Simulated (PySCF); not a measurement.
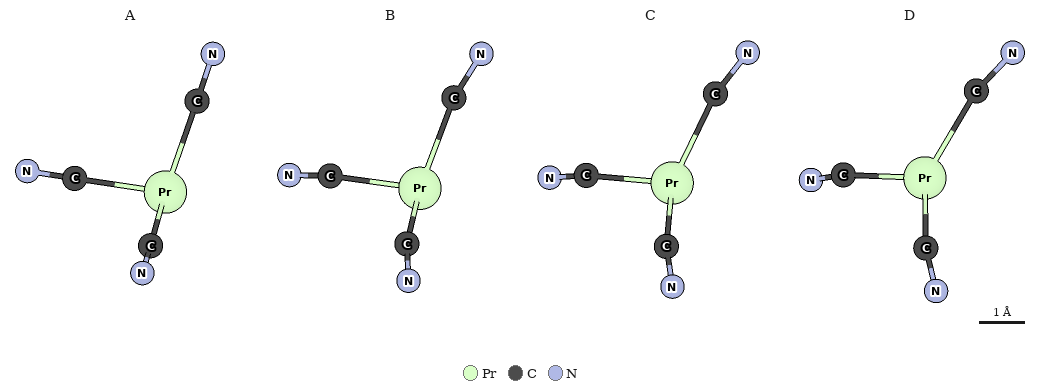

4 geometries from one relaxation of PrC3N3 (charge +1), in shuffled order. Style: ball-and-stick. Shown from a free direction.

The start is a saddle point found before, displaced along its imaginary mode.

Method: RKS PBE0, Pr lcecp-2-SVP with ECP47, C def2-SVP, N def2-SVP; non-relativistic Hamiltonian with scalar-relativistic core potentials; density fitting (PySCF). Set-up: symmetry kept (C3v).

Question: Order the frames from highest to lowest energy.

Answer: D, C, B, A. They are steps 0, 2, 6, 17, at +0.195 eV, +0.080 eV, +0.037 eV relative to the last. After 17 geometry steps the energy has fallen by 0.195 eV. The largest force component goes from 1.3 to 0.019 eV/Å. The Pr atom moves most after the best rigid fit: 0.71 Å. Largest moves by element: Pr 0.71 Å, N 0.51 Å, C 0.27 Å. Some distances before and after: C–Pr 2.290 → 2.254 Å, C–N 1.182 → 1.171 Å. Bond angles that change, for instance: Pr–C–N 163.4° → 179.2°, C–Pr–C 117.9° → 106.4°.

The PySCF run behind this (7 atoms in its input) took 1.8 min (wall time) on 2 threads of Arm Neoverse V1. The host was shared with other jobs, which can slow a run.
